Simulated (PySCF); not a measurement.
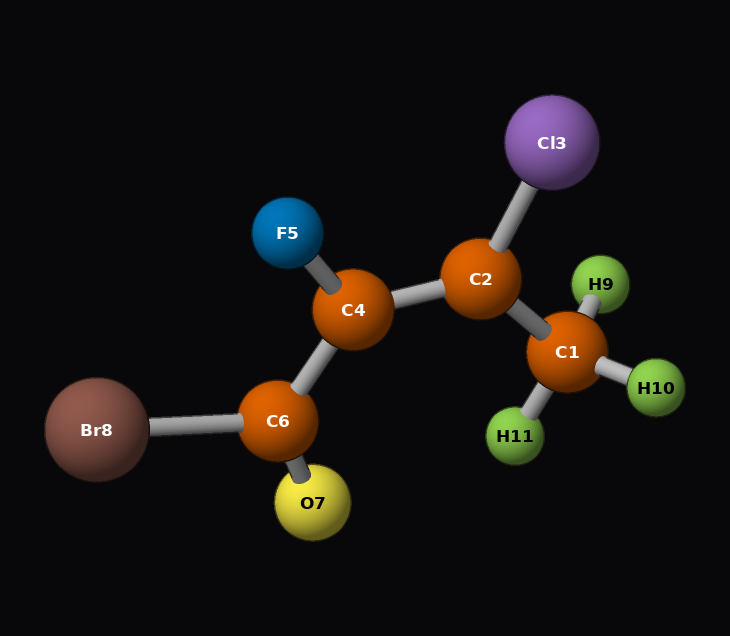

The questions are on Hirshfeld charges. Computed geometry: GFN2-xTB optimisation. No frequency run is at hand to confirm it as a minimum. Level of theory: PBE0/pcSseg-1, gas phase (PySCF 2.14.0).

> Which atom carries the highest charge (most positive or least negative)?

C6 (0.15 e).

> And the lowest?

O7 (−0.18 e).

Give the Hirshfeld charges atom by atom.

```json
{"atom": "C1", "value (e)": "−0.12"}
{"atom": "C2", "value (e)": "0.05"}
{"atom": "Cl3", "value (e)": "0.02"}
{"atom": "C4", "value (e)": "0.05"}
{"atom": "F5", "value (e)": "−0.07"}
{"atom": "C6", "value (e)": "0.15"}
{"atom": "O7", "value (e)": "−0.18"}
{"atom": "Br8", "value (e)": "−0.05"}
{"atom": "H9", "value (e)": "0.06"}
{"atom": "H10", "value (e)": "0.06"}
{"atom": "H11", "value (e)": "0.05"}
```

The geometry is semi-empirical. Around Br such bond lengths and angles can be off by a tenth of an ångström or more and by several degrees, and values that hang on the shape move with them.

Time and hardware: the PBE0/pcSseg-1 NMR shielding run behind this (11 atoms in its input) took 46 s of wall time on one thread of Arm Neoverse N1, with a peak memory of 0.79 GiB. The host was shared, so the time is rough.
